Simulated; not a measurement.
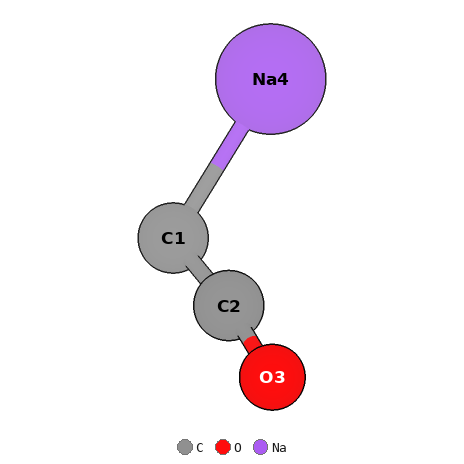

Numbered structure. Charge −1, singlet. Computed geometry: PBE0-D4/def2-TZVPD optimisation. No frequency run is at hand to confirm it as a minimum.

List the bonds and their lengths.

| bond | length (Å) |
| --- | --- |
| C1–C2 | 1.289 |
| C1–Na4 | 2.191 |
| C2–O3 | 1.220 |

The PBE0-D4/def2-TZVPD run behind this (4 atoms in its input) took 27 s on 2 threads of Arm Neoverse V1. The host was shared, so the time is rough. The program was a development build.
